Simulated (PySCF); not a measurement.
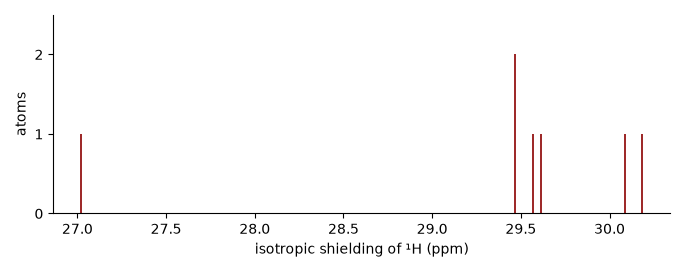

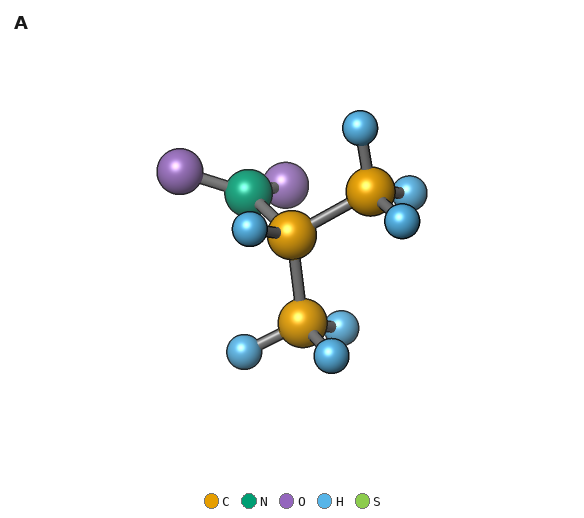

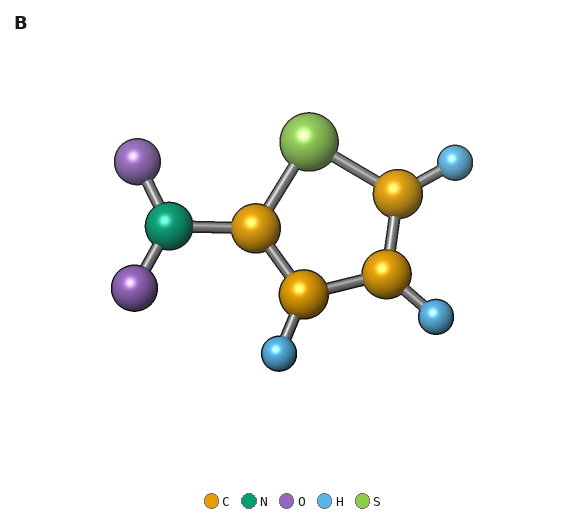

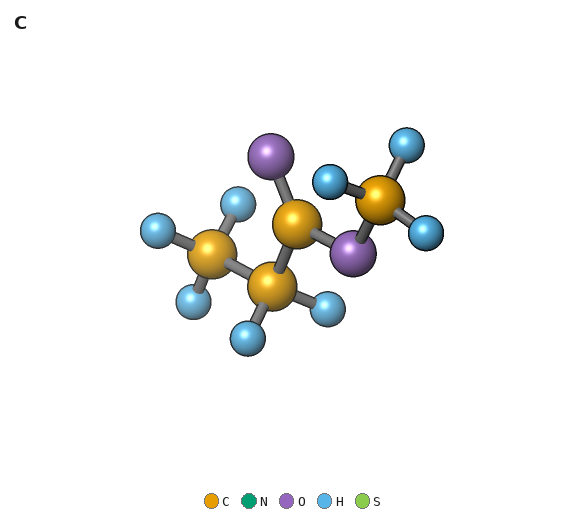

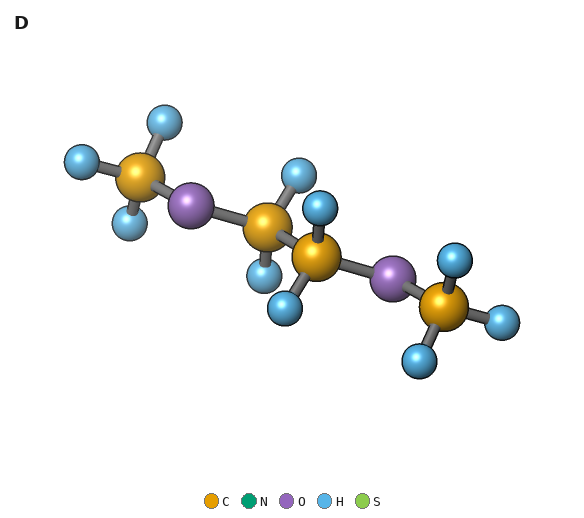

The sticks are computed shieldings of one of the molecules, for one fixed geometry (PBE0-D3(BJ)/def2-SVP) without averaging over rotations. Low shielding means a high chemical shift. Method: GIAO KT2/pcSseg-1 NMR shielding, non-relativistic, gas phase (PySCF 2.14.0).

Question: Match the spectrum to a structure.

Answer: A, `CC(C)[N+](=O)[O-]`. Its 7 H atoms give lines at 27.02, 29.47 (2 atoms), 29.57, 29.61, 30.09, 30.18 ppm.

Time and hardware: 4 timed runs behind this (KT2/pcSseg-1 NMR shielding; inputs of 11 to 16 atoms) took 14 to 20 s of wall time each, on one thread of Arm Neoverse V2. The hosts were shared with other jobs.
